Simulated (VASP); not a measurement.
## From one sheet to two: 1T-ZrSe2 monolayer

What are the lattice, gap and band positions of 1T-ZrSe2 monolayer, and what does a second sheet change?

Main program and level: VASP 6.6.1; PBE with D3(BJ); plane waves and PAW (Zr_sv, Se), in the first sound run; inputs show where later runs differ.

### Step 1. Set-up

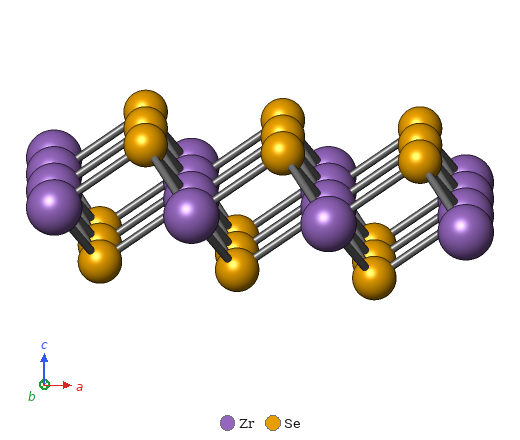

The starting structure, seen nearly edge on (zirconium purple, selenium orange). 3×3×1 cells are drawn. Some periodic images of atoms are drawn too.

The cell holds 3 atoms: 1 Zr and 2 Se. Its edges and angles: a = 3.790 Å, b = 3.790 Å, c = 22.000 Å, α = 90.0°, β = 90.0°, γ = 120.0°. Vacuum lies along c.

As a file:

```xyz
3
Lattice="3.7900 0.0000 0.0000 -1.8950 3.2822 0.0000 0.0000 0.0000 22.0000" Properties=species:S:1:pos:R:3
Zr    0.0000    0.0000   11.0000
Se    0.0000    2.1882    9.5000
Se    1.8950    1.0941   12.5000
```

### Step 2. Relaxing the monolayer

The sheet's cell relaxes in its plane with the atoms, while the vacuum is kept.

INCAR

```
SYSTEM = ZrSe2
PREC = Normal
ENCUT = 350
EDIFF = 1E-06
NELM = 120
ISMEAR = 0
SIGMA = 0.03
LREAL = .FALSE.
ALGO = Normal
GGA = PE
IVDW = 12
NBANDS = 18
LASPH = .TRUE.
LORBIT = 11
LWAVE = .FALSE.
LCHARG = .FALSE.
KPAR = 4
IBRION = 2
NSW = 50
ISIF = 3
EDIFFG = -0.015
POTIM = 0.4
IDIPOL = 3
LDIPOL = .TRUE.
DIPOL = 0.5 0.5 0.5
LATTICE_CONSTRAINTS = .TRUE. .TRUE. .FALSE.
```

POSCAR

```
ZrSe2
1.0
    3.7900000000      0.0000000000      0.0000000000
   -1.8950000000      3.2822362803      0.0000000000
    0.0000000000      0.0000000000     22.0000000000
Zr Se
1 2
Direct
    0.0000000000      0.0000000000      0.5000000000
    0.3333333333      0.6666666667      0.4318181818
    0.6666666667      0.3333333333      0.5681818182
```

KPOINTS

```
Automatic mesh
0
Gamma
9 9 1
0 0 0
```

PAW data sets: Zr_sv and Se (PBE family, release 64).

Command:

```sh
$ mpirun -np 4 vasp_std
```

Log:

```text
[banner, memory and clock lines left out]
running    4 mpi-ranks, on    1 nodes
 distrk:  each k-point on    1 cores,    4 groups
 distr:  one band on    1 cores,    1 groups

 POSCAR found type information on POSCAR ZrSe
 POSCAR found :  2 types and       3 ions
 LDA part: xc-table for (Slater+PW92), standard interpolation
 POSCAR, INCAR and KPOINTS ok, starting setup
 FFT: planning ... GRIDC
 FFT: planning ... GRID_SOFT
 FFT: planning ... GRID
 WAVECAR not read
 entering main loop
       N       E                     dE             d eps       ncg     rms          rms(c)
DAV:   1     0.132533226402E+03    0.13253E+03   -0.90418E+03   544   0.745E+02
DAV:   2    -0.689984095222E+01   -0.13943E+03   -0.13621E+03   590   0.193E+02
DAV:   3    -0.206574640874E+02   -0.13758E+02   -0.13718E+02   788   0.551E+01
DAV:   4    -0.211039633049E+02   -0.44650E+00   -0.44607E+00   628   0.782E+00
DAV:   5    -0.211118141232E+02   -0.78508E-02   -0.78455E-02   702   0.106E+00    0.141E+01
DAV:   6    -0.195646673028E+02    0.15471E+01   -0.53781E+00   488   0.125E+01    0.567E+00
DAV:   7    -0.195124933941E+02    0.52174E-01   -0.54381E-01   628   0.380E+00    0.218E+00
DAV:   8    -0.195126934280E+02   -0.20003E-03   -0.70530E-02   622   0.152E+00    0.405E-01
DAV:   9    -0.195111293023E+02    0.15641E-02   -0.76081E-03   572   0.574E-01    0.202E-01
DAV:  10    -0.195102610695E+02    0.86823E-03   -0.13105E-03   710   0.225E-01    0.760E-02
DAV:  11    -0.195100517142E+02    0.20936E-03   -0.92010E-05   632   0.469E-02    0.298E-02
DAV:  12    -0.195098498575E+02    0.20186E-03   -0.39860E-04   604   0.752E-02    0.276E-02
DAV:  13    -0.195102668310E+02   -0.41697E-03   -0.84840E-05   554   0.398E-02    0.163E-02
DAV:  14    -0.195104015568E+02   -0.13473E-03   -0.32957E-05   568   0.229E-02    0.999E-03
DAV:  15    -0.195106041584E+02   -0.20260E-03   -0.94548E-06   576   0.133E-02    0.254E-03
DAV:  16    -0.195106330332E+02   -0.28875E-04   -0.36935E-07   520   0.268E-03    0.221E-03
DAV:  17    -0.195106654120E+02   -0.32379E-04   -0.77661E-07   468   0.321E-03    0.511E-04
DAV:  18    -0.195106747485E+02   -0.93365E-05   -0.29748E-07   452   0.168E-03    0.339E-04
DAV:  19    -0.195106766740E+02   -0.19255E-05   -0.57309E-08   388   0.812E-04    0.240E-04
DAV:  20    -0.195106772658E+02   -0.59181E-06   -0.15622E-08   384   0.413E-04
   1 F= -.20329140E+02 E0= -.20329140E+02  d E =-.203291E+02
 curvature:   0.00 expect dE= 0.000E+00 dE for cont linesearch  0.000E+00
 trial: gam= 0.00000 g(F)=  0.531E-01 g(S)=  0.200E-01 ort = 0.000E+00 (trialstep = 0.100E+01)
 search vector abs. value=  0.731E-01
 bond charge predicted
       N       E                     dE             d eps       ncg     rms          rms(c)
DAV:   1    -0.196275475747E+02   -0.11687E+00   -0.47289E+00   436   0.155E+01    0.276E+00
DAV:   2    -0.195854111461E+02    0.42136E-01   -0.22976E-01   506   0.360E+00    0.107E+00
DAV:   3    -0.195689371187E+02    0.16474E-01   -0.53932E-02   612   0.152E+00    0.202E-01
DAV:   4    -0.195697217759E+02   -0.78466E-03   -0.46174E-03   696   0.354E-01    0.131E-01
DAV:   5    -0.195703633062E+02   -0.64153E-03   -0.17453E-03   782   0.183E-01    0.574E-02
DAV:   6    -0.195704206956E+02   -0.57389E-04   -0.12871E-04   782   0.599E-02    0.256E-02
DAV:   7    -0.195704404340E+02   -0.19738E-04   -0.15078E-05   558   0.280E-02    0.754E-03
DAV:   8    -0.195704621241E+02   -0.21690E-04   -0.24346E-06   564   0.673E-03    0.222E-03
DAV:   9    -0.195704854546E+02   -0.23330E-04   -0.16407E-06   540   0.514E-03    0.147E-03
DAV:  10    -0.195705054343E+02   -0.19980E-04   -0.16591E-06   516   0.429E-03    0.773E-04
DAV:  11    -0.195705280983E+02   -0.22664E-04   -0.34680E-06   532   0.506E-03    0.501E-04
DAV:  12    -0.195705329647E+02   -0.48663E-05   -0.27904E-07   478   0.171E-03    0.201E-04
DAV:  13    -0.195705357145E+02   -0.27499E-05   -0.12028E-07   432   0.104E-03    0.192E-04
DAV:  14    -0.195705370243E+02   -0.13097E-05   -0.65054E-08   428   0.740E-04    0.100E-04
DAV:  15    -0.195705371869E+02   -0.16259E-06   -0.63845E-09   358   0.329E-04
   2 F= -.20364636E+02 E0= -.20364636E+02  d E =-.354959E-01
[...]
3 F= -.20364637E+02 E0= -.20364637E+02  d E =-.354971E-01
[...]
4 F= -.20383845E+02 E0= -.20383845E+02  d E =-.192079E-01
[...]
5 F= -.20401126E+02 E0= -.20401126E+02  d E =-.364887E-01
 curvature:  -2.16 expect dE=-0.150E-03 dE for cont linesearch -0.101E-03
 ZBRENT: interpolating
 opt :   3.1308  next Energy=   -20.401220 (dE=-0.366E-01)
 bond charge predicted
       N       E                     dE             d eps       ncg     rms          rms(c)
DAV:   1    -0.195814285805E+02   -0.20760E-02   -0.39887E-02   452   0.146E+00    0.196E-01
DAV:   2    -0.195809286296E+02    0.49995E-03   -0.22491E-03   502   0.371E-01    0.753E-02
DAV:   3    -0.195807928559E+02    0.13577E-03   -0.35855E-04   648   0.121E-01    0.366E-02
DAV:   4    -0.195807915501E+02    0.13058E-05   -0.43414E-05   780   0.338E-02    0.224E-02
DAV:   5    -0.195807942605E+02   -0.27104E-05   -0.18984E-05   706   0.215E-02    0.557E-03
DAV:   6    -0.195807939725E+02    0.28801E-06   -0.29643E-06   608   0.992E-03
   6 F= -.20401214E+02 E0= -.20401214E+02  d E =-.365770E-01
 curvature:  -2.01 expect dE=-0.147E-05 dE for cont linesearch -0.242E-06
 trial: gam= 0.00056 g(F)=  0.471E-06 g(S)=  0.262E-06 ort = 0.598E-04 (trialstep = 0.142E+01)
 search vector abs. value=  0.809E-06
 reached required accuracy - stopping structural energy minimisation
```

Elapsed: 63 s, on 4 MPI ranks of Intel Xeon Platinum 8259CL at 2.50GHz (Skylake/Cascade Lake), shared host; peak memory 0.83 GiB.

The logs omit lines about the potential files and the build; timing stands in the text.

OUTCAR, selected parts (step 2):

```text
ion  position               nearest neighbor table
   1  0.000  0.000  0.500-   2 2.65   3 2.65   2 2.65   3 2.65   3 2.65   2 2.65
   2  0.333  0.667  0.432-   1 2.65   1 2.65   1 2.65
   3  0.667  0.333  0.568-   1 2.65   1 2.65   1 2.65

  LATTYP: Found a hexagonal cell.
 ALAT       =     3.7900000000
 C/A-ratio  =     5.8047493404

 Subroutine GETGRP returns: Found 12 space group operations
 (whereof 12 operations were pure point group operations)

The static configuration has the point symmetry D_3d.

 Found     12 irreducible k-points:

   k-points           NKPTS =     12   k-points in BZ     NKDIM =     12   number of bands    NBANDS=     18

   dimension x,y,z NGX =    18 NGY =   18 NGZ =  108
   dimension x,y,z NGXF=    36 NGYF=   36 NGZF=  216

   ENCUT  =  350.0 eV  25.72 Ry    5.07 a.u.   5.78  5.78 33.56*2*pi/ulx,y,z

   NELECT =      24.0000    total number of electrons

 k-points in reciprocal lattice and weights: Automatic mesh
   0.00000000  0.00000000  0.00000000       0.012
   0.11111111  0.00000000  0.00000000       0.074
   0.22222222  0.00000000  0.00000000       0.074
   0.33333333  0.00000000  0.00000000       0.074
   0.44444444  0.00000000  0.00000000       0.074
   0.11111111  0.11111111  0.00000000       0.074
   0.22222222  0.11111111  0.00000000       0.148
   0.33333333  0.11111111  0.00000000       0.148
   0.44444444  0.11111111  0.00000000       0.074
   0.22222222  0.22222222  0.00000000       0.074
   0.33333333  0.22222222  0.00000000       0.148
   0.33333333  0.33333333  0.00000000       0.025

 Edisp (eV)   -0.82177

 dipolmoment           0.000000      0.000000      0.000000 electrons x Angstroem

 average (electrostatic) potential at core
       1 -87.1179       2 -60.3006       3 -60.3006

 E-fermi :  -2.5462

 k-point     1 :       0.0000    0.0000    0.0000
  band No.  band energies     occupation
    ...
      8      -5.2010      2.00000
      9      -5.2010      2.00000
     10      -3.9609      2.00000
     11      -2.6946      2.00000
     12      -2.6946      2.00000
     13      -1.6022      0.00000
     14      -1.6022      0.00000
     15      -1.0938      0.00000
     16       1.7691      0.00000
     17       1.7691      0.00000
    ...

 k-point     2 :       0.1111    0.0000    0.0000
  band No.  band energies     occupation
    ...
      8      -5.5590      2.00000
      9      -5.1435      2.00000
     10      -3.6539      2.00000
     11      -3.6349      2.00000
     12      -3.1042      2.00000
     13      -1.5587      0.00000
     14      -1.1538      0.00000
     15      -0.8129      0.00000
     16       1.1349      0.00000
     17       1.6909      0.00000
    ...

 k-point     3 :       0.2222    0.0000    0.0000
  band No.  band energies     occupation
    ...
      8      -5.9892      2.00000
      9      -5.0490      2.00000
     10      -5.0178      2.00000
     11      -3.5932      2.00000
     12      -3.5267      2.00000
     13      -1.8373      0.00000
     14      -0.5805      0.00000
     15      -0.3760      0.00000
     16       0.8765      0.00000
     17       1.6667      0.00000
    ...

 Edisp (eV)   -0.82042

  Total       0.00319     0.00319    -0.11830     0.00000    -0.00000    -0.00000
  in kB       0.01907     0.01907    -0.70699     0.00000    -0.00000    -0.00000
  external pressure =       -0.22 kB  Pullay stress =        0.00 kB

  energy-cutoff  :      350.00
  volume of cell :      268.10
      direct lattice vectors                 reciprocal lattice vectors
     3.751185921  0.000000000  0.000000000     0.266582361  0.153911398  0.000000000
    -1.875592961  3.248622302  0.000000000    -0.000000000  0.307822796  0.000000000
     0.000000000  0.000000000 22.000000000     0.000000000  0.000000000  0.045454545

 POSITION                                       TOTAL-FORCE (eV/Angst)
 -----------------------------------------------------------------------------------
     -0.00000      0.00000     11.00000        -0.000000      0.000000      0.000000
     -0.00000      2.16575      9.40294         0.000000      0.000000     -0.002470
      1.87559      1.08287     12.59706         0.000000     -0.000000      0.002470
 -----------------------------------------------------------------------------------
    total drift:                                0.000000      0.000000      0.000000

  FREE ENERGIE OF THE ION-ELECTRON SYSTEM (eV)
  ---------------------------------------------------
  free  energy   TOTEN  =       -20.4012141427 eV

  energy  without entropy=      -20.4012141427  energy(sigma->0) =      -20.40121414

 reached required accuracy - stopping structural energy minimisation

 vacuum level on the upper side and lower side of the slab         2.685         2.685

 total charge
# of ion       s       p       d       tot
------------------------------------------
    1        2.169   6.010   1.460   9.639
    2        1.463   2.402   0.027   3.892
    3        1.463   2.402   0.027   3.892
--------------------------------------------------
tot          5.094  10.814   1.514  17.422

[... 3 further parts left out ...]
```

The gap is read on the k-mesh alone, so it is an upper bound where the band edges lie off the mesh. The run keeps the 12 symmetry operations of its start, so it cannot find a distortion of lower symmetry.

Relaxation path:

| step | energy less that of the first step (eV) | largest force (eV/Å) | pressure (GPa) | volume (Å³) |
| --- | --- | --- | --- | --- |
| 1 | 0.0000 | 0.8295 | 0.80 | 273.67 |
| 2 | -0.0355 | 0.2774 | -0.17 | 279.91 |
| 3 | -0.0355 | 0.2823 | -0.17 | 279.85 |
| 4 | -0.0547 | 0.1973 | -0.12 | 276.08 |
| 5 | -0.0720 | 0.0130 | -0.01 | 267.50 |
| 6 | -0.0721 | 0.0025 | -0.02 | 268.10 |

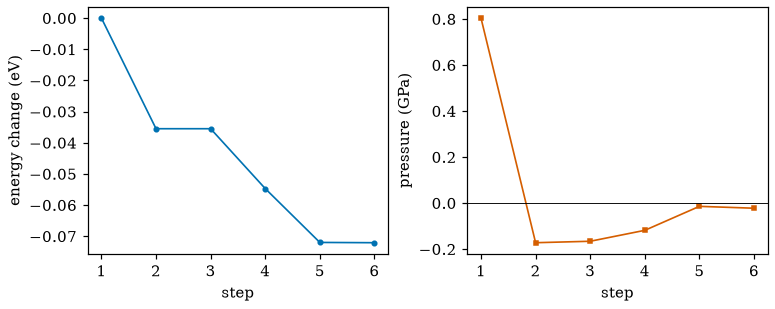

Energy and pressure along the relaxation.

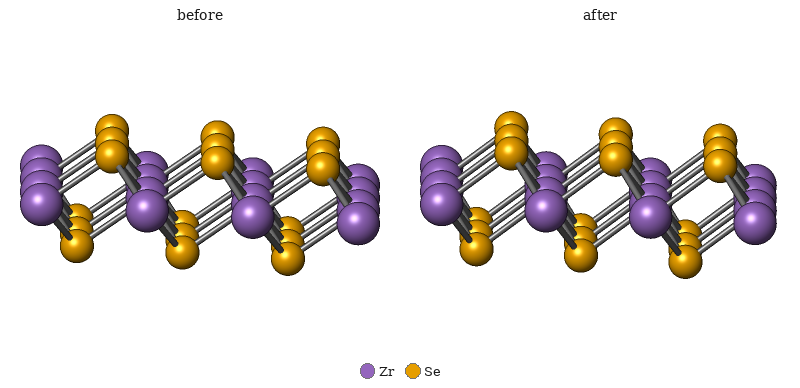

The structure before and after the relaxation, drawn at the same scale.

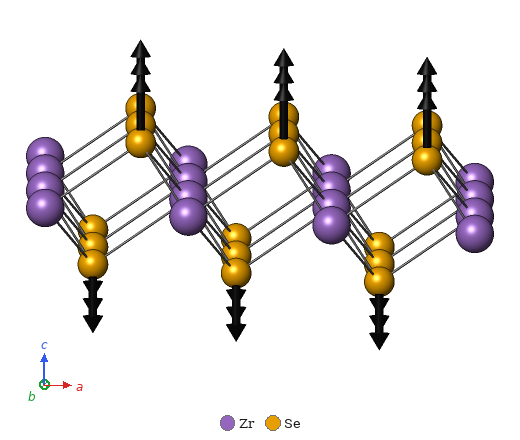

Displacements in the relaxation, exaggerated, measured against the changing cell; the longest in the cell stands for 0.10 Å. 3×3×1 cells are drawn. Some periodic images of atoms are drawn too.

| cell as run | before | after | change |
| --- | --- | --- | --- |
| a (Å) | 3.790 | 3.751 | -1.0 % |
| b (Å) | 3.790 | 3.751 | -1.0 % |

The atoms that moved most (Å, along periodic axes as changes of fractional coordinates times the final cell, across vacuum about the mean position):

| atom | dx | dy | dz | length |
| --- | --- | --- | --- | --- |
| Se2 | 0.000 | 0.000 | -0.097 | 0.097 |
| Se3 | 0.000 | 0.000 | 0.097 | 0.097 |

Final coordinates:

```xyz
3
Lattice="3.7512 0.0000 0.0000 -1.8756 3.2486 0.0000 0.0000 0.0000 22.0000" Properties=species:S:1:pos:R:3
Zr    0.0000    0.0000   11.0000
Se    0.0000    2.1657    9.4029
Se    1.8756    1.0829   12.5971
```

This step gave:

```yaml
electronic_cycles: 67
electrons: 24
free_energy_toten: -20.40 eV
fermi_energy: -2.546 eV
metallic: no
dipole_moment: 0, 0, 0 e·Å
gap_on_the_k_mesh: 0.3841 eV
least_direct_gap_on_the_k_mesh: 1.092 eV
```

The run ended after 6 ionic steps, 0.072 eV below its first step, once forces and stress met EDIFFG = -0.015.

### Step 3. A second relaxation

The plane waves were chosen for the start cell, so the relaxation is repeated from its end.

INCAR, as its differences from that of step 2:

```diff
@@ -18,3 +18,3 @@
 IBRION = 2
-NSW = 50
+NSW = 30
 ISIF = 3
```

POSCAR

```
ZrSe2
1.0
    3.7511859214      0.0000000000      0.0000000000
   -1.8755929607      3.2486223022      0.0000000000
    0.0000000000      0.0000000000     22.0000000000
Zr Se
1 2
Direct
    0.0000000000      0.0000000000      0.5000000000
    0.3333333333      0.6666666667      0.4274063467
    0.6666666667      0.3333333333      0.5725936533
```

KPOINTS is that of step 2.

Command:

```sh
$ mpirun -np 4 vasp_std
```

Log:

```text
[... set-up lines as in an earlier step ...]
 entering main loop
       N       E                     dE             d eps       ncg     rms          rms(c)
DAV:   1     0.111904729374E+03    0.11190E+03   -0.92444E+03   592   0.743E+02
DAV:   2    -0.806542907673E+01   -0.11997E+03   -0.11811E+03   592   0.186E+02
DAV:   3    -0.210001590262E+02   -0.12935E+02   -0.12869E+02   828   0.505E+01
DAV:   4    -0.211906896946E+02   -0.19053E+00   -0.19010E+00   592   0.705E+00
DAV:   5    -0.211982765944E+02   -0.75869E-02   -0.75852E-02   704   0.102E+00    0.132E+01
DAV:   6    -0.196465563770E+02    0.15517E+01   -0.58683E+00   524   0.127E+01    0.533E+00
DAV:   7    -0.195826730001E+02    0.63883E-01   -0.59166E-01   564   0.394E+00    0.214E+00
DAV:   8    -0.195808230029E+02    0.18500E-02   -0.83551E-02   600   0.164E+00    0.477E-01
DAV:   9    -0.195791051141E+02    0.17179E-02   -0.83114E-03   614   0.667E-01    0.199E-01
DAV:  10    -0.195779744493E+02    0.11307E-02   -0.13694E-03   648   0.244E-01    0.108E-01
DAV:  11    -0.195779432397E+02    0.31210E-04   -0.53992E-05   592   0.489E-02    0.321E-02
DAV:  12    -0.195776877542E+02    0.25549E-03   -0.46593E-04   614   0.814E-02    0.239E-02
DAV:  13    -0.195780323722E+02   -0.34462E-03   -0.57337E-05   546   0.358E-02    0.109E-02
DAV:  14    -0.195782569456E+02   -0.22457E-03   -0.44855E-05   540   0.265E-02    0.107E-02
DAV:  15    -0.195784433734E+02   -0.18643E-03   -0.83162E-06   590   0.130E-02    0.325E-03
DAV:  16    -0.195784907742E+02   -0.47401E-04   -0.10795E-06   534   0.423E-03    0.345E-03
DAV:  17    -0.195785153426E+02   -0.24568E-04   -0.58286E-07   460   0.308E-03    0.438E-04
DAV:  18    -0.195785228189E+02   -0.74763E-05   -0.22273E-07   442   0.160E-03    0.365E-04
DAV:  19    -0.195785247180E+02   -0.18991E-05   -0.64515E-08   400   0.815E-04    0.274E-04
DAV:  20    -0.195785256250E+02   -0.90705E-06   -0.29429E-08   388   0.512E-04
   1 F= -.20398946E+02 E0= -.20398946E+02  d E =-.203989E+02
 curvature:   0.00 expect dE= 0.000E+00 dE for cont linesearch  0.000E+00
 trial: gam= 0.00000 g(F)=  0.710E-06 g(S)=  0.522E-06 ort = 0.000E+00 (trialstep = 0.100E+01)
 search vector abs. value=  0.123E-05
 reached required accuracy - stopping structural energy minimisation
```

Run time: 17 s. Hardware: 4 MPI ranks; peak memory 0.82 GiB.

From OUTCAR (step 3):

```text
  LATTYP: Found a hexagonal cell.
 ALAT       =     3.7511859214
 C/A-ratio  =     5.8648119451

The static configuration has the point symmetry D_3d.

 Found     12 irreducible k-points:

   ENCUT  =  350.0 eV  25.72 Ry    5.07 a.u.   5.72  5.72 33.56*2*pi/ulx,y,z

   NELECT =      24.0000    total number of electrons

 E-fermi :  -2.5468

 k-point     1 :       0.0000    0.0000    0.0000
  band No.  band energies     occupation
    ...
      8      -5.2025      2.00000
      9      -5.2025      2.00000
     10      -3.9622      2.00000
     11      -2.6960      2.00000
     12      -2.6960      2.00000
     13      -1.6037      0.00000
     14      -1.6037      0.00000
     15      -1.0951      0.00000
     16       1.7677      0.00000
     17       1.7677      0.00000
    ...

 k-point     2 :       0.1111    0.0000    0.0000
  band No.  band energies     occupation
    ...
      8      -5.5605      2.00000
      9      -5.1450      2.00000
     10      -3.6552      2.00000
     11      -3.6362      2.00000
     12      -3.1057      2.00000
     13      -1.5602      0.00000
     14      -1.1553      0.00000
     15      -0.8143      0.00000
     16       1.1333      0.00000
     17       1.6894      0.00000
    ...

 Edisp (eV)   -0.82042

  Total      -0.00451    -0.00451    -0.11711     0.00000    -0.00000     0.00000
  in kB      -0.02693    -0.02693    -0.69985     0.00000    -0.00000     0.00000
  external pressure =       -0.25 kB  Pullay stress =        0.00 kB

  energy-cutoff  :      350.00
  volume of cell :      268.10
      direct lattice vectors                 reciprocal lattice vectors
     3.751185921  0.000000000  0.000000000     0.266582361  0.153911398  0.000000000
    -1.875592961  3.248622302  0.000000000     0.000000000  0.307822796  0.000000000
     0.000000000  0.000000000 22.000000000     0.000000000  0.000000000  0.045454545

 POSITION                                       TOTAL-FORCE (eV/Angst)
 -----------------------------------------------------------------------------------
      0.00000      0.00000     11.00000        -0.000000      0.000000      0.000000
     -0.00000      2.16575      9.40294        -0.000000     -0.000000     -0.003033
      1.87559      1.08287     12.59706         0.000000      0.000000      0.003033
 -----------------------------------------------------------------------------------
    total drift:                                0.000000      0.000000      0.000000

  FREE ENERGIE OF THE ION-ELECTRON SYSTEM (eV)
  ---------------------------------------------------
  free  energy   TOTEN  =       -20.3989457951 eV

  energy  without entropy=      -20.3989457951  energy(sigma->0) =      -20.39894580

 vacuum level on the upper side and lower side of the slab         2.680         2.680

 total charge
# of ion       s       p       d       tot
------------------------------------------
    1        2.168   6.010   1.460   9.639
    2        1.463   2.402   0.027   3.891
    3        1.463   2.402   0.027   3.891
--------------------------------------------------
tot          5.094  10.813   1.514  17.422

[... 6 parts as in an earlier step ...]

[... 6 further parts left out ...]
```

CONTCAR:

```
ZrSe2
   1.00000000000000
     3.7511859213999998    0.0000000000000000    0.0000000000000000
    -1.8755929606999999    3.2486223021999998    0.0000000000000000
     0.0000000000000000    0.0000000000000000   22.0000000000000000
  Zr              Se
     1     2
Direct
     0.0000000000000000    0.0000000000000000    0.5000000000000000
     0.3333333332999970    0.6666666667000030    0.4274063467000033
     0.6666666667000030    0.3333333332999970    0.5725936532999967
```

Little changed from the start: no atom moved by 0.005 Å and no cell edge by 0.1 %.

This step gave:

```
electronic cycles : 20
Fermi energy      : -2.547 eV
gap on the k-mesh : 0.3840 eV
```

The start already met the threshold, so nothing moved.

[end of part 1 of 5]

[Lines on the potential files, build, host, timing and source positions are cut from VASP's logs without a mark.]

[Logs are printed without paths, hosts, clocks, repeated set-up lines and the standing remarks that a program may print on its own settings, such as how far it seeks lower states.]

[Hosts, paths, dates, database ids (printed as entryN), source tags and the programs' standing remarks are cut or masked in the printed files.]

[Runs that stopped without an error message from VASP are left out.]

[In band tables of VASP the shares of atoms and orbitals are scaled to a sum of 1 inside the atoms' spheres.]
